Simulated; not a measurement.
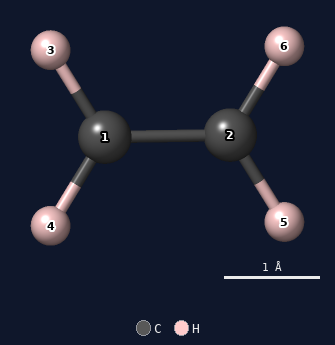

**Figure 1.** The structure as given in the input (ball-and-stick view, seen on its broad side; atoms are numbered from 1 in the order of the input). Bond lengths as drawn: C–C 1.33 Å and C–H 1.09 Å.

Single-point calculation, with input and output: C2H4

- system: C2H4, SMILES C=C
- method: PBE/def2-TZVPP, RKS

The geometry was optimised with B3LYP/def2-SVP.

**Input**
```yaml
crystal:
  periodic: [false, false, false]
  atoms:
    - {symbol: C, position_ang: [-0.087992, -0.644809, -0.143929]}
    - {symbol: C, position_ang: [0.088590, 0.644757, 0.143785]}
    - {symbol: H, position_ang: [0.031862, -1.425441, 0.614065]}
    - {symbol: H, position_ang: [-0.360469, -0.978048, -1.150416]}
    - {symbol: H, position_ang: [-0.032662, 1.425503, -0.613871]}
    - {symbol: H, position_ang: [0.360681, 0.978027, 1.150366]}
basis:
  gaussian:
    orbitals: def2-TZVPP
hamiltonian:
  xc: pbe
```

Launched with:
```bash
dft run in.yaml --threads 1 --pin off --max-ram 3480MiB --events-out events.jsonl --progress --plain --runs-dir runs
```

**Output**
```
Functional definition: PBE
  name "PBE"
  parameter kappa = 0.804
  parameter beta = 0.06672455060314922
  exchange = pbe_x(kappa = kappa, mu = beta*pi^2/3)
  correlation = pbe_c(beta = beta)
596 factors; their error is unknown
mean field evaluation 1: about -2128.3453 eV, gradient 5.6e1 eV
mean field evaluation 2: about -2118.6843 eV, gradient 8.0e1 eV
mean field evaluation 4: about -2136.1538 eV, gradient 7.9e-1 eV
mean field evaluation 8: about -2136.1427 eV, gradient 6.1e-3 eV
mean field -2136.14267876 eV, -78.5017955150 hartree, gradient 3.0e-5 eV, S^2 0.000000; 0 other end points of the search recorded, 0 dependent functions left out
reference -2136.14270980 eV, -78.5017966555 hartree; 8, 8 occupied and 110, 110 virtual orbitals, 596 factors
Total energy: -2136.14270980 eV, -78.5017966555 hartree
```

**Key numbers**

| quantity | value |
| --- | --- |
| outcome | converged |
| total energy | −78.501797 hartree |
| basis functions | 118 |
| SCF solution under orbital rotations | stable |
| hardware | 1 thread of AMD EPYC (Zen 5), 32 GiB of memory available, shared host |
| peak memory | 0.11 GiB |

Run time: the run behind this (6 atoms in its input) needed 0.4 s on one thread of AMD EPYC 9R45 (Zen 5). The machine was shared with other jobs. The program was a development build.
